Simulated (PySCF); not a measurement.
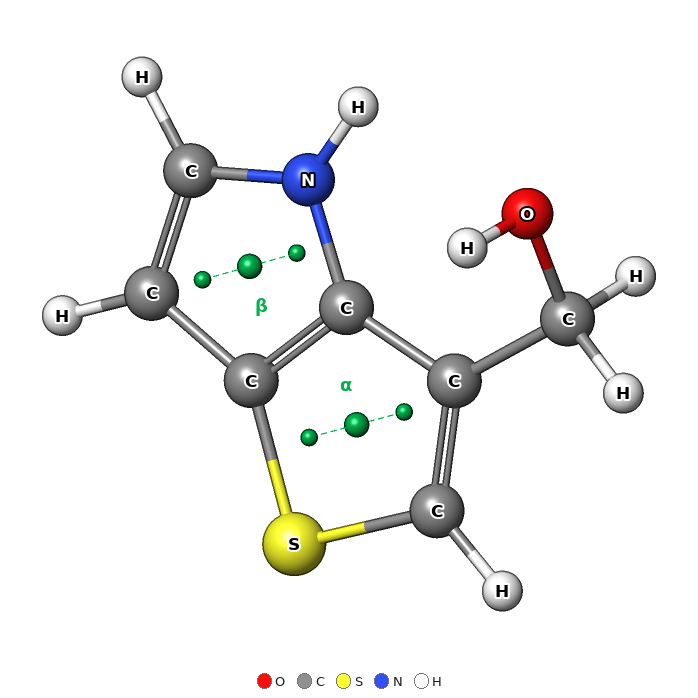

The small points mark where nucleus-independent chemical shifts (NICS) were computed: at the centre of each lettered ring and 1 Å above and below it. The geometry was computed by an optimisation with PBE0-D3(BJ)/def2-SVP. No frequency run is at hand to confirm it as a minimum. Level of theory: GIAO PBE0/pcSseg-1 NMR shielding, non-relativistic, IEF-PCM chloroform (PySCF 2.14.0).

Give NICS(0), NICS(1) and the out-of-plane component NICS(1)zz for each ring (means of the two sides).

| ring | members | NICS(0) | NICS(1) | NICS(1)zz |
| --- | --- | --- | --- | --- |
| α | C4S | −11.6 | −9.8 | −21.5 |
| β | C4N | −13.6 | −11.1 | −28.7 |

Values in ppm.

Question. What do the values say about the ring currents?

Answer. Ring α: diatropic, as in an aromatic ring. Ring β: diatropic, as in an aromatic ring. NICS is one index among several.

Cost: the PBE0/pcSseg-1 NMR shielding run behind this (17 atoms in its input) took 2 min (wall time) on one thread (processor not recorded).
